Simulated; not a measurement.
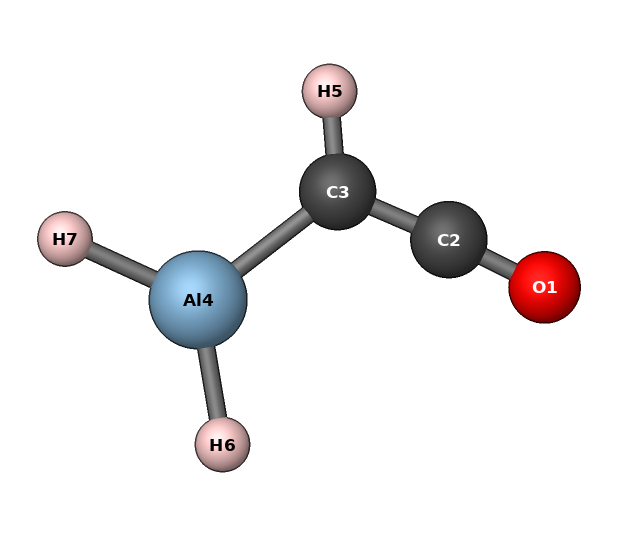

The questions are on Mulliken charges. Computed geometry: PBE0-D4/def2-TZVP optimisation. No frequency run is at hand to confirm it as a minimum. Method: RKS PBE0-D4/def2-TZVP.

Which atom carries the highest charge (most positive or least negative)?

Al4 (0.38 e).

And the lowest?

C3 (−0.46 e).

List the Mulliken charges.

| atom | value (e) |
| --- | --- |
| O1 | −0.15 |
| C2 | 0.23 |
| C3 | −0.46 |
| Al4 | 0.38 |
| H5 | 0.18 |
| H6 | −0.08 |
| H7 | −0.09 |

Mulliken values depend strongly on the basis set and can even reverse the polarity of a bond.

The PBE0-D4/def2-TZVP run behind this (7 atoms in its input) took 21 s of wall time on 2 threads of Arm Neoverse V2. The host was shared with other jobs. The program was a development build.
